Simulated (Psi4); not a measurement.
# C2HCl2F (SMILES FC=C(Cl)Cl): SVWN5/6-31G(d) (spherical functions)

Aim: the energy change on altering one bond length of C2HCl2F at SVWN5/6-31G* (spherical functions), from 2 runs. 

Program for the calculation: Psi4 1.11.

**1. The system as given**

The species is C2HCl2F (6 atoms), meant as a singlet with charge 0. SMILES: `FC=C(Cl)Cl`. The shape is that of a PBE0-D4/def2-TZVP optimisation.

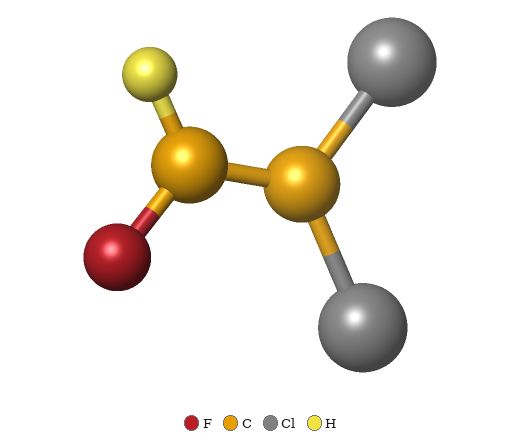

The structure, seen from a chosen angle (fluorine red, carbon amber, chlorine grey, hydrogen yellow).

**2. Energy and forces at SVWN5/6-31G(d) (spherical functions)**

input.inp

```
memory 2.2 GB

molecule m {
  0 1
  F      0.69893410    -2.74679251     1.92103889
  C      0.63337951    -0.34716159     1.20768617
  C     -0.47146777     0.36658797    -0.92589021
  Cl    -1.89482839    -1.71430285    -2.92733695
  Cl    -0.50948906     3.48709272    -1.77037102
  H      1.54350940     0.95459515     2.49485422
  units au
  symmetry c1
  no_reorient
  no_com
}

set {
  basis 6-31G*
  puream true
  e_convergence 1e-09
  d_convergence 1e-08
  scf_type pk
  dft_radial_points 99
  dft_spherical_points 590
}

energy_value, wavefunction = gradient("scf", dft_functional={"name": "SVWN5", "x_functionals": {"LDA_X": {}}, "c_functionals": {"LDA_C_VWN": {}}}, return_wfn=True)
```

Command:

```console
$ psi4 -n 1 input.inp input.out
```

input.out:

```text
[...]
  Running in c1 symmetry.
[...]
  Nuclear repulsion =  265.257491659886568
[...]
  Multiplicity = 1
[...]
  Nalpha       = 28
  Nbeta        = 28
[...]
    Number of basis functions: 80
[...]
   @RKS iter   1: -1092.51349393707073    2.05663e-01   6.68786e-03 DIIS/ADIIS
[...]
   @RKS iter  12: -1092.66722495739236   -1.18234e-11   7.11078e-09 DIIS
[...]
    Orbital Energies [Eh]
    ---------------------
    Doubly Occupied:
       1A   -100.321188     2A   -100.320205     3A    -24.130002
       4A     -9.894691     5A     -9.879316     6A     -9.165306
       7A     -9.164061     8A     -7.027219     9A     -7.025967
      10A     -7.014659    11A     -7.014497    12A     -7.013513
      13A     -7.013230    14A     -1.140633    15A     -0.860186
      16A     -0.782571    17A     -0.685516    18A     -0.547817
      19A     -0.500365    20A     -0.477679    21A     -0.430674
      22A     -0.418873    23A     -0.367882    24A     -0.345112
      25A     -0.314855    26A     -0.302653    27A     -0.288937
      28A     -0.222533
[...]
  @RKS Final Energy: -1092.66722495739236
   => Energetics <=
    Nuclear Repulsion Energy =            265.2574916598865684
    One-Electron Energy =               -2040.3420723951794571
    Two-Electron Energy =                 756.2706499644903033
    DFT Exchange-Correlation Energy =     -73.8532941865896788
    Empirical Dispersion Energy =           0.0000000000000000
    VV10 Nonlocal Energy =                  0.0000000000000000
    Total Energy =                      -1092.6672249573923636
[...]
 Multipole Moments:
 ------------------------------------------------------------------------------------
     Multipole            Electronic (a.u.)      Nuclear  (a.u.)        Total (a.u.)
 ------------------------------------------------------------------------------------
 L = 1.  Multiply by 2.5417464519 to convert [e a0] to [Debye]
 Dipole X            :         32.2877500          -32.0680099            0.2197401
 Dipole Y            :         -6.2719263            6.4874486            0.2155224
 Dipole Z            :         58.7214247          -58.3860555            0.3353692
 Magnitude           :                                                    0.4552011
[...]
  -Total Gradient:
     Atom            X                  Y                   Z
    ------   -----------------  -----------------  -----------------
       1        0.000512569480    -0.000857514869     0.001115532505
       2       -0.001726633648     0.013213083266    -0.006342638142
       3        0.004971533145    -0.004655371587     0.009959755940
       4        0.000769113504     0.003136535416     0.000583009467
       5       -0.000038826028    -0.003894237725     0.000897798812
       6       -0.004489289755    -0.006952507168    -0.006213709885
[...]
```

Run time: 11 s. Hardware: 1 thread of Intel Xeon Platinum 8488C (Sapphire Rapids), shared host; peak memory 0.46 GiB.

**3. The distorted shape**

calc.py

```python
import psi4

psi4.set_memory('2200 MB')
psi4.set_num_threads(1)
psi4.core.set_output_file('psi4.out', False)

geom = psi4.geometry("""
F      0.72935114    -5.24324733     2.59663676
C      0.66379654    -2.84361641     1.88328405
C     -0.44105074    -2.12986685    -0.25029234
Cl    -1.86441135    -4.21075767    -2.25173907
Cl    -0.50948906     3.48709272    -1.77037102
H      1.57392643    -1.54185967     3.17045210
units au
symmetry c1
""")

options = {'basis': '6-31G*', 'reference': 'rks', 'puream': True, 'e_convergence': 1e-09, 'd_convergence': 1e-08, 'scf_type': 'pk', 'dft_radial_points': 99, 'dft_spherical_points': 590}
psi4.set_options(options)

e_tot = psi4.gradient("scf", dft_functional={"name": "SVWN5", "x_functionals": {"LDA_X": {}}, "c_functionals": {"LDA_C_VWN": {}}})
print('gradient / Eh bohr^-1')
print(e_tot.np.round(6))
```

Command:

```console
$ python calc.py
```

psi4.out, shortened:

```text
[...]
  Running in c1 symmetry.
[...]
  Nuclear repulsion =  222.840122985682854
[...]
  Multiplicity = 1
[...]
  Nalpha       = 28
  Nbeta        = 28
[...]
    Number of basis functions: 80
[...]
   @RKS iter   1: -1092.27418780967832   -3.28071e-02   7.71096e-03 ADIIS/DIIS
[...]
   @RKS iter  18: -1092.52475678901988    0.00000e+00   7.31302e-09 DIIS
[...]
  @RKS Final Energy: -1092.52475678901988
   => Energetics <=
    Nuclear Repulsion Energy =            222.8401229856828536
    One-Electron Energy =               -1955.1134959437738416
    Two-Electron Energy =                 713.3790648909148331
    DFT Exchange-Correlation Energy =     -73.6304487218437060
    Empirical Dispersion Energy =           0.0000000000000000
    VV10 Nonlocal Energy =                  0.0000000000000000
    Total Energy =                      -1092.5247567890198752
[...]
 Multipole Moments:
 ------------------------------------------------------------------------------------
     Multipole            Electronic (a.u.)      Nuclear  (a.u.)        Total (a.u.)
 ------------------------------------------------------------------------------------
 L = 1.  Multiply by 2.5417464519 to convert [e a0] to [Debye]
 Dipole X            :         -0.9100171            1.0131073            0.1030902
 Dipole Y            :         -1.9979602            0.6151612           -1.3827989
 Dipole Z            :         -1.1135066            1.6404553            0.5269487
 Magnitude           :                                                    1.4833864
[...]
  -Total Gradient:
     Atom            X                  Y                   Z
    ------   -----------------  -----------------  -----------------
       1        0.001931529671    -0.000254937921     0.003480857004
       2       -0.003245099930    -0.014919771061    -0.002028816655
       3        0.016346462380     0.016653696097     0.024790241623
       4       -0.009713152712    -0.029430944889    -0.009863724651
       5       -0.000926021414     0.034906300189    -0.010333743995
       6       -0.004393587566    -0.006944084868    -0.006047124109
[...]
```

The script printed:

```text
gradient / Eh bohr^-1
[[ 0.001932 -0.000255  0.003481]
 [-0.003245 -0.01492  -0.002029]
 [ 0.016346  0.016654  0.02479 ]
 [-0.009713 -0.029431 -0.009864]
 [-0.000926  0.034906 -0.010334]
 [-0.004394 -0.006944 -0.006047]]
```

Wall time 11 s (1 thread of Intel Xeon Platinum 8488C (Sapphire Rapids), shared host); peak memory 0.44 GiB.

**4. Summary of results**

At SVWN5/6-31G* (spherical functions):

| quantity | value |
| --- | --- |
| first shape: total energy | -1092.66722 Eh |
| first shape: dipole moment | 1.16 D |
| first shape: HOMO energy | -6.06 eV |
| first shape: LUMO energy | -1.18 eV |
| first shape: HOMO–LUMO gap | 4.88 eV |
| first shape: largest force on an atom | 0.759 eV/Å |
| distorted shape: total energy | -1092.52476 Eh |
| distorted shape: dipole moment | 3.77 D |
| distorted shape: HOMO energy | -6.76 eV |
| distorted shape: LUMO energy | -6.49 eV |
| distorted shape: HOMO–LUMO gap | 0.27 eV |
| distorted shape: largest force on an atom | 1.873 eV/Å |
| energy change with the C3–Cl5 bond stretched from 1.711 to 3.080 Å | 3.877 eV |

**Reading.** One bond (distorted shape) is far stretched, which a spin-restricted single reference describes badly; a broken-symmetry solution may lie lower. With the C3–Cl5 bond stretched from 1.711 to 3.080 Å the energy rises by 3.88 eV (374 kJ/mol). The first shape isn't relaxed at this level, so the change isn't measured from a minimum. A restricted reference can't describe the breaking bond well at this length. The largest force (first shape) is 0.76 eV/Å: the shape isn't a stationary point for this species at this level.
